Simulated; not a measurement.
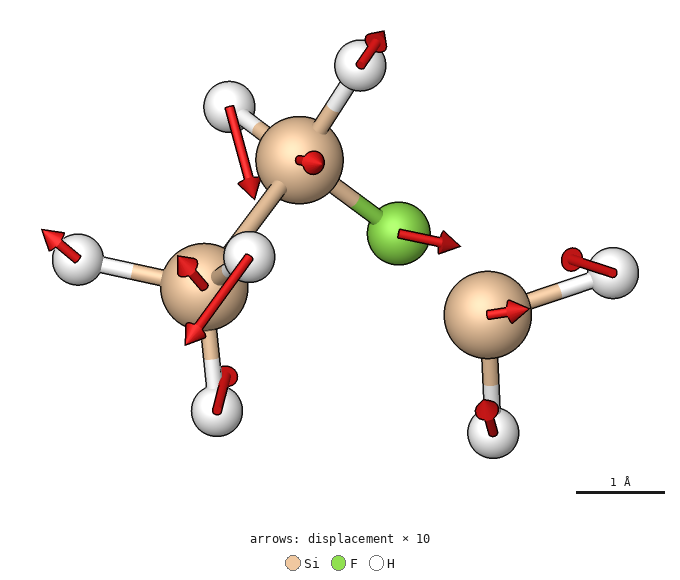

A relaxation of Si₃H₇F (started from a transition state, displaced along its imaginary mode). The starting structure is drawn; red arrows show the displacements, magnified 10 times. The two geometries are superimposed by the best rigid fit.

The picture is a ball-and-stick view, seen at a tilt.

Level of theory: RKS PBE0-D4/def2-TZVP. (force threshold 0.005 eV/Å; at most 200 steps)

Which element moves most?

Answer. Hydrogen: up to 0.14 Å, against 0.08 Å for fluorine.

What happened in the run?

Answer. The energy falls by 0.178 eV in 10 accepted moves (11 points after the start). Largest force component: 1.5 eV/Å at the start, 0.0048 eV/Å at the end. The line search rejected the trial step at point 8 of the run. The atom that moves furthest after the best rigid fit is an H atom (0.14 Å). Largest moves by element: H 0.14 Å, F 0.08 Å, Si 0.06 Å. Among the contacts that change: Si–Si 3.351 → 3.437 Å, F–Si 1.614 → 1.688 Å, H–Si 1.564 → 1.512 Å, H–Si 1.460 → 1.485 Å. Bond angles that change, for instance: Si–Si–H 115.1° → 109.0°, H–Si–Si 110.3° → 114.8°, Si–Si–H 105.7° → 110.1°.

Time and hardware: a run of the PBE0-D4/def2-TZVP calculation behind this (11 atoms in its input) took 31 s (wall time) on 4 threads of Arm Neoverse V2. Launch command: `dft run in.yaml --threads 4 --pin off --events-out ev --progress --plain --max-ram 9574MiB`. The host was shared, so the time is rough. The program was a development build.
